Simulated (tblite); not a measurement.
Geometry relaxation of C4H5BF2SSi (part 1 of 2)

System: C4H5BF2SSi, SMILES FB(F)[SiH2]c1cccs1.
Method: GFN2-xTB geometry optimisation, gas phase (tblite 0.8.0).

It belongs to a series of runs on one base structure; here: H on Si replaced by 2-thienyl.

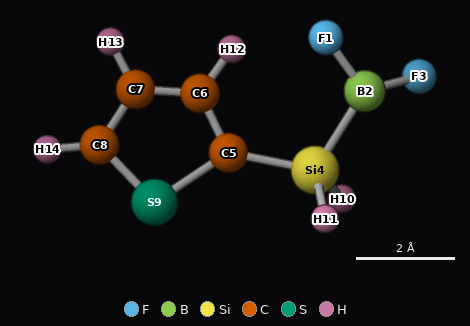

**Figure 1.** The starting structure (ball-and-stick view, seen on its broad side; atoms are numbered from 1 in the order of the input).

**Input file**
```
{"job": {"kind": "relax", "xc": "GFN2-xTB", "basis": "xTB"}, "charge": 0, "multiplicity": 1}
F     -2.076500     1.523300    -0.680800
B     -2.737300     0.508300     0.119800
F     -3.719500     0.933600     1.089900
Si    -1.601800    -1.019100     0.574400
C      0.174800    -0.611000     0.416800
C      0.720100     0.625900     0.244000
C      2.048600     0.747000     0.132700
C      2.829100    -0.369200     0.193200
S      1.729800    -1.583100     0.390800
H     -1.917300    -1.400300     1.980700
H     -1.935300    -2.188500    -0.256800
H      0.041700     1.517700     0.210800
H      2.539200     1.744900     0.011000
H      3.903700    -0.430000     0.111500
```

The first line tells a small driver script what to run in tblite; the rest is the geometry in Å.

Command:
```bash
OMP_NUM_THREADS=1 python <driver script> task.json out
```

**What the program printed**
```
step      E/eV     max force
  0    -728.85583    5.085
  1    -729.76735    2.241
  2    -730.06222    1.811
  3    -730.20002    1.571
  4    -730.33462    0.832
  5    -730.37112    0.513
  6    -730.39908    0.327
  7    -730.41348    0.302
  8    -730.42906    0.421
  9    -730.43979    0.383
 10    -730.45093    0.229
 11    -730.45817    0.237
 12    -730.46321    0.205
 13    -730.46815    0.195
 14    -730.47347    0.171
 15    -730.47791    0.152
 16    -730.48125    0.179
 17    -730.48446    0.174
 18    -730.48858    0.160
 19    -730.49322    0.213
 20    -730.49706    0.168
 21    -730.49978    0.123
 22    -730.50174    0.123
 23    -730.50311    0.104
 24    -730.50409    0.090
 25    -730.50488    0.084
 26    -730.50574    0.107
 27    -730.50674    0.112
 28    -730.50769    0.089
 29    -730.50846    0.097
 30    -730.50920    0.095
 31    -730.51011    0.084
 32    -730.51121    0.085
 33    -730.51235    0.093
 34    -730.51334    0.070
 35    -730.51420    0.076
 36    -730.51501    0.071
 37    -730.51565    0.081
 38    -730.51607    0.081
 39    -730.51640    0.066
 40    -730.51677    0.050
 41    -730.51724    0.052
 42    -730.51769    0.049
 43    -730.51797    0.037
 44    -730.51810    0.026
 45    -730.51820    0.030
 46    -730.51831    0.034
 47    -730.51842    0.026
 48    -730.51848    0.019
 49    -730.51851    0.013
 50    -730.51854    0.013
 51    -730.51858    0.020
 52    -730.51864    0.027
 53    -730.51871    0.029
 54    -730.51879    0.022
 55    -730.51886    0.020
 56    -730.51894    0.019
 57    -730.51902    0.021
 58    -730.51908    0.021
 59    -730.51913    0.018
 60    -730.51918    0.021
 61    -730.51928    0.036
 62    -730.51942    0.043
 63    -730.51955    0.032
 64    -730.51962    0.017
 65    -730.51965    0.016
 66    -730.51969    0.018
 67    -730.51975    0.025
 68    -730.51984    0.025
 69    -730.51991    0.017
 70    -730.51996    0.019
 71    -730.52001    0.019
 72    -730.52009    0.023
 73    -730.52022    0.027
 74    -730.52037    0.036
 75    -730.52051    0.037
 76    -730.52060    0.027
 77    -730.52066    0.016
 78    -730.52071    0.018
 79    -730.52077    0.021
 80    -730.52085    0.031
 81    -730.52099    0.038
 82    -730.52127    0.042
 83    -730.52166    0.056
 84    -730.52204    0.062
 85    -730.52234    0.029
 86    -730.52238    0.108
 87    -730.52267    0.040
 88    -730.52287    0.034
 89    -730.52297    0.259
 90    -730.52374    0.081
 91    -730.52424    0.039
 92    -730.51640    0.613
 93    -730.52458    0.039
 94    -730.52485    0.032
 95    -730.52033    0.536
 96    -730.52533    0.040
 97    -730.52564    0.023
 98    -730.52449    0.299
 99    -730.52605    0.017
100    -730.52621    0.021
101    -730.52633    0.070
102    -730.52639    0.040
103    -730.52645    0.016
104    -730.52652    0.014
105    -730.52657    0.016
106    -730.52661    0.010
107    -730.52665    0.015
108    -730.52671    0.015
109    -730.52673    0.015
110    -730.52675    0.018
111    -730.52678    0.025
112    -730.52682    0.025
113    -730.52686    0.025
114    -730.52689    0.012
115    -730.52690    0.009
```

**Trajectory as extended XYZ (Å, eV, eV/Å), 16 of the 116 frames kept, from step=0 to step=115**
```
14
Properties=species:S:1:pos:R:3:forces:R:3 step=0 energy=-728.85583
F    -2.0765    1.5233   -0.6808   -2.3460  -1.8000   1.7720
B    -2.7373    0.5083    0.1198    0.1750   3.1200   0.9810
F    -3.7195    0.9336    1.0899    2.1230  -0.5060  -2.7780
Si   -1.6018   -1.0191    0.5744   -1.0590  -1.3450   0.3230
C     0.1748   -0.6110    0.4168    3.3600  -0.3080  -0.3010
C     0.7201    0.6259    0.2440   -3.8330   1.8830   0.1830
C     2.0486    0.7470    0.1327    3.8630   3.2650  -0.5260
C     2.8291   -0.3692    0.1932   -0.4070   1.2800  -0.1480
S     1.7298   -1.5831    0.3908   -2.0800  -3.6820   0.5370
H    -1.9173   -1.4003    1.9807    0.1720   0.0420  -0.2290
H    -1.9353   -2.1885   -0.2568    0.1640  -0.0920   0.0280
H     0.0417    1.5177    0.2108    0.8720  -0.7920   0.0120
H     2.5392    1.7449    0.0110   -0.5350  -0.7730   0.0670
H     3.9037   -0.4300    0.1115   -0.4690  -0.2910   0.0810
14
Properties=species:S:1:pos:R:3:forces:R:3 step=8 energy=-730.42906
F    -2.2694    1.5229   -0.6497   -0.0270  -0.0440  -0.0450
B    -2.5890    0.5938    0.2356    0.0200   0.0010  -0.0620
F    -3.6647    0.9476    0.9191    0.0590  -0.1290  -0.0140
Si   -1.5401   -1.0797    0.5929   -0.2870   0.3080  -0.0060
C     0.2704   -0.6064    0.4004    0.0320   0.0010   0.0150
C     0.6968    0.6840    0.2483    0.0460   0.0540  -0.0070
C     2.0885    0.8352    0.1308   -0.0850   0.0350  -0.0020
C     2.7363   -0.3521    0.1950    0.0230  -0.0820   0.0170
S     1.6519   -1.6653    0.4043   -0.1160  -0.1530   0.0170
H    -1.8687   -1.4411    1.9797    0.1890  -0.2070   0.0660
H    -1.9039   -2.2219   -0.2620    0.1230   0.0390   0.0310
H     0.0290    1.5163    0.2128   -0.1780   0.2090  -0.0030
H     2.5717    1.7821    0.0006    0.1030   0.1160  -0.0150
H     3.7905   -0.5160    0.1300    0.0990  -0.1490   0.0060
14
Properties=species:S:1:pos:R:3:forces:R:3 step=15 energy=-730.47791
F    -2.3069    1.5220   -0.6848   -0.0040  -0.0700  -0.0340
B    -2.5900    0.6000    0.2172   -0.1070   0.0400   0.0500
F    -3.6698    0.9176    0.9054   -0.1230   0.0370   0.0280
Si   -1.5506   -1.0371    0.6165    0.0370  -0.0430   0.0090
C     0.2480   -0.5615    0.4050    0.1460  -0.0030   0.0050
C     0.6971    0.7197    0.2478    0.0860   0.0660  -0.0050
C     2.0975    0.8375    0.1299   -0.1170  -0.0110   0.0150
C     2.7129   -0.3723    0.2004   -0.0250   0.0590  -0.0120
S     1.5933   -1.6599    0.4083   -0.0320   0.0030   0.0190
H    -1.7686   -1.5295    1.9841    0.0240   0.0100   0.0540
H    -1.8447   -2.1835   -0.2455   -0.0150  -0.0800  -0.1230
H     0.0175    1.5510    0.2142    0.0850   0.1260  -0.0110
H     2.6021    1.7802    0.0003    0.0360  -0.1010   0.0050
H     3.7614   -0.5849    0.1391    0.0110  -0.0340   0.0000
14
Properties=species:S:1:pos:R:3:forces:R:3 step=23 energy=-730.50311
F    -2.3564    1.4544   -0.7023   -0.0190  -0.0260  -0.0150
B    -2.6522    0.5776    0.2407   -0.0290   0.0100   0.0030
F    -3.7407    0.9302    0.8985   -0.0240  -0.0540   0.0330
Si   -1.5566   -1.0351    0.6252    0.0500   0.0420   0.0180
C     0.2318   -0.5067    0.4154    0.0860   0.0220  -0.0260
C     0.7130    0.7633    0.2513    0.1010   0.0220  -0.0130
C     2.1167    0.8321    0.1305   -0.0260   0.0030   0.0100
C     2.7005   -0.3921    0.2028   -0.0070   0.0310   0.0120
S     1.5474   -1.6447    0.4227   -0.0640   0.0340   0.0010
H    -1.6857   -1.5698    1.9909   -0.0610   0.0100  -0.0220
H    -1.8054   -2.1625   -0.2882   -0.0140   0.0130   0.0000
H     0.0816    1.6348    0.2103    0.0010  -0.0570   0.0070
H     2.6619    1.7502   -0.0021   -0.0010  -0.0210  -0.0060
H     3.7432   -0.6321    0.1422    0.0060  -0.0290  -0.0020
14
Properties=species:S:1:pos:R:3:forces:R:3 step=31 energy=-730.51011
F    -2.4103    1.4219   -0.7134   -0.0700   0.0460  -0.0040
B    -2.6816    0.5643    0.2540   -0.0010   0.0280  -0.0240
F    -3.7773    0.8942    0.9114    0.0070  -0.0270  -0.0050
Si   -1.5442   -1.0123    0.6283   -0.0240  -0.0010   0.0310
C     0.2419   -0.4810    0.4119    0.0270  -0.0100   0.0260
C     0.7373    0.7839    0.2488    0.0590  -0.0250   0.0020
C     2.1431    0.8340    0.1313   -0.0630  -0.0120  -0.0060
C     2.7068   -0.4003    0.2095    0.0110   0.0430  -0.0220
S     1.5385   -1.6379    0.4265   -0.0530   0.0550   0.0030
H    -1.7047   -1.5698    1.9794    0.0080   0.0040   0.0210
H    -1.7970   -2.1296   -0.2944    0.0080  -0.0250  -0.0340
H     0.1031    1.6544    0.2092    0.0650  -0.0400  -0.0080
H     2.7014    1.7440   -0.0090   -0.0140  -0.0530   0.0140
H     3.7424   -0.6663    0.1444    0.0400   0.0160   0.0070
14
Properties=species:S:1:pos:R:3:forces:R:3 step=38 energy=-730.51607
F    -2.5211    1.4206   -0.7305   -0.0120   0.0140   0.0130
B    -2.7180    0.5610    0.2523   -0.0130  -0.0080   0.0000
F    -3.8187    0.8332    0.9283   -0.0080   0.0010   0.0050
Si   -1.5404   -0.9873    0.6334    0.0110  -0.0050  -0.0220
C     0.2514   -0.4584    0.4276    0.0010  -0.0230  -0.0050
C     0.7687    0.7956    0.2497   -0.0250  -0.0100   0.0060
C     2.1724    0.8249    0.1263   -0.0190   0.0000   0.0120
C     2.7207   -0.4152    0.2074    0.0040   0.0060   0.0140
S     1.5316   -1.6319    0.4360    0.0090  -0.0110   0.0220
H    -1.7218   -1.5631    1.9791    0.0380   0.0420  -0.0580
H    -1.7784   -2.0952   -0.3125    0.0210   0.0150   0.0280
H     0.1538    1.6772    0.2020   -0.0140   0.0090   0.0060
H     2.7434    1.7259   -0.0122    0.0010  -0.0110  -0.0110
H     3.7557   -0.6877    0.1507    0.0050  -0.0190  -0.0090
14
Properties=species:S:1:pos:R:3:forces:R:3 step=46 energy=-730.51831
F    -2.5788    1.4271   -0.7303    0.0050   0.0170   0.0000
B    -2.7437    0.5595    0.2508   -0.0040  -0.0040  -0.0040
F    -3.8431    0.8039    0.9394   -0.0030  -0.0070   0.0090
Si   -1.5368   -0.9687    0.6195    0.0030  -0.0330   0.0060
C     0.2577   -0.4512    0.4312   -0.0090  -0.0040  -0.0050
C     0.7808    0.7992    0.2517   -0.0100   0.0010  -0.0060
C     2.1842    0.8190    0.1286    0.0060   0.0050  -0.0020
C     2.7257   -0.4234    0.2154    0.0040  -0.0040   0.0030
S     1.5305   -1.6321    0.4525   -0.0140  -0.0120   0.0000
H    -1.7065   -1.5423    1.9648    0.0060   0.0150  -0.0050
H    -1.7595   -2.0843   -0.3189    0.0010   0.0070   0.0010
H     0.1700    1.6837    0.2024   -0.0120   0.0090  -0.0040
H     2.7611    1.7137   -0.0197    0.0120   0.0180  -0.0030
H     3.7577   -0.7046    0.1504    0.0140  -0.0090   0.0100
14
Properties=species:S:1:pos:R:3:forces:R:3 step=54 energy=-730.51879
F    -2.5814    1.4393   -0.7185    0.0070   0.0020   0.0010
B    -2.7455    0.5566    0.2495   -0.0040   0.0130   0.0050
F    -3.8433    0.7927    0.9438   -0.0070  -0.0090   0.0030
Si   -1.5359   -0.9711    0.6135   -0.0120  -0.0010  -0.0010
C     0.2568   -0.4499    0.4244   -0.0060  -0.0100  -0.0080
C     0.7805    0.8004    0.2454    0.0000  -0.0110  -0.0010
C     2.1850    0.8179    0.1277    0.0070   0.0080  -0.0030
C     2.7264   -0.4249    0.2187   -0.0100   0.0040   0.0070
S     1.5278   -1.6319    0.4517    0.0110  -0.0080   0.0000
H    -1.7012   -1.5288    1.9658    0.0020  -0.0070  -0.0070
H    -1.7587   -2.0889   -0.3217    0.0020   0.0020   0.0120
H     0.1673    1.6839    0.1958    0.0180  -0.0030  -0.0110
H     2.7625    1.7126   -0.0205    0.0120   0.0110   0.0010
H     3.7592   -0.7085    0.1623   -0.0200   0.0080   0.0030
```

Run time: the GFN2-xTB geometry optimisation behind this (14 atoms in its input) took 0.76 s (wall time) on one thread of Arm Neoverse V2, with a peak memory of 0.18 GiB. The host was shared with other jobs.
